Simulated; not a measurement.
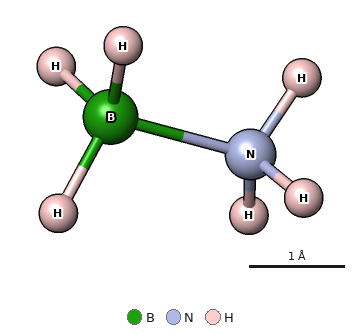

Figure 1. The structure (ball-and-stick view, seen at a tilt).

Run report: BNH₆, single-point calculation

- system: BNH₆
- method: B97M-V/6-31G*, RKS

### Input
```yaml
basis:
  gaussian:
    orbitals: "6-31G*"
    ghost_atoms: [{symbol: Al, position_ang: [0.025190, -1.893080, -1.405510]}, {symbol: H, position_ang: [1.419960, -1.781610, -0.557350]}, {symbol: H, position_ang: [-1.213570, -1.971080, -0.338640]}, {symbol: H, position_ang: [0.036380, -3.176480, -2.352610]}, {symbol: H, position_ang: [-0.144290, -0.522220, -2.282240]}]
crystal:
  periodic: [false, false, false]
  atoms:
    - symbol: B
      position_ang: [-0.034670, 2.077400, 1.547370]
    - symbol: "N"
      position_ang: [-0.003700, 0.789660, 0.580580]
    - symbol: H
      position_ang: [0.074000, 1.682560, 2.675950]
    - symbol: H
      position_ang: [0.887460, 2.781640, 1.239010]
    - symbol: H
      position_ang: [-1.084810, 2.631670, 1.375670]
    - symbol: H
      position_ang: [-0.093320, 1.032400, -0.404010]
    - symbol: H
      position_ang: [-0.756050, 0.131220, 0.774530]
    - symbol: H
      position_ang: [0.860430, 0.257050, 0.660880]
hamiltonian: {xc: {name: B97M-V}}
```

Hardware: 1 thread of Intel Xeon @ 2.50GHz (Skylake/Cascade Lake), 189 GiB of memory available, shared host.

Command:
```bash
dft run input.yaml --threads 1 --pin off --max-ram 2610MiB --events-out events.jsonl --progress --plain --runs-dir runs
```

### Log
```
Functional definition: B97M-V
  name "B97M-V"
  parameter cx00 = 1.000
  parameter cx01 = 1.308
  parameter cx02 = 1.901
  parameter cx10 = 0.416
  parameter cx11 = 3.070
  parameter css00 = 1.000
  parameter css02 = -1.855
  parameter css10 = -5.668
  parameter css32 = -20.497
  parameter css42 = -20.364
  parameter cos00 = 1.000
  parameter cos01 = 1.573
  parameter cos03 = -6.298
  parameter cos10 = 2.535
  parameter cos32 = -6.427
  parameter b = 6.0
  parameter c = 0.01
  gx(w, u) = cx00 + cx01*u + cx02*u^2 + (cx10 + cx11*u)*w
  gss(w, u) = css00 + css02*u^2 + css10*w + (css32*w^3 + css42*w^4)*u^2
  gos(w, u) = cos00 + cos01*u + cos03*u^3 + cos10*w + cos32*w^3*u^2
  exchange = spin_sum(e_x_unif_s*gx(b97_w, b97_u_x))
  correlation = spin_sum(e_c_pw_mod_same_spin*gss(b97_w, b97_u_same))
      + integral(e_c_pw_mod_opposite_spin*gos(b97_w_opposite, b97_u_opposite)) + vv10(b, c)
918 factors; their error is unknown
mean field evaluation 1: about -2259.8330 eV, gradient 4.1e1 eV
mean field evaluation 2: about -2257.4123 eV, gradient 5.3e1 eV
mean field evaluation 4: about -2263.8901 eV, gradient 1.4e0 eV
mean field evaluation 8: about -2263.8620 eV, gradient 1.9e-1 eV
mean field -2263.86204356 eV, -83.1953956002 hartree, gradient 1.7e-5 eV, S^2 0.000000; 0 other end points of the search recorded, 0 dependent functions left out
reference -2263.86211289 eV, -83.1953981480 hartree; 9, 9 occupied and 60, 60 virtual orbitals, 918 factors
Total energy: -2263.86211289 eV, -83.1953981480 hartree
```

### Results in brief

| quantity | value |
| --- | --- |
| outcome | converged |
| total energy | −83.195398 hartree |
| basis functions | 69 |
| SCF solution under orbital rotations | stable |
| wall time | 16 s |
| peak memory | 0.19 GiB |
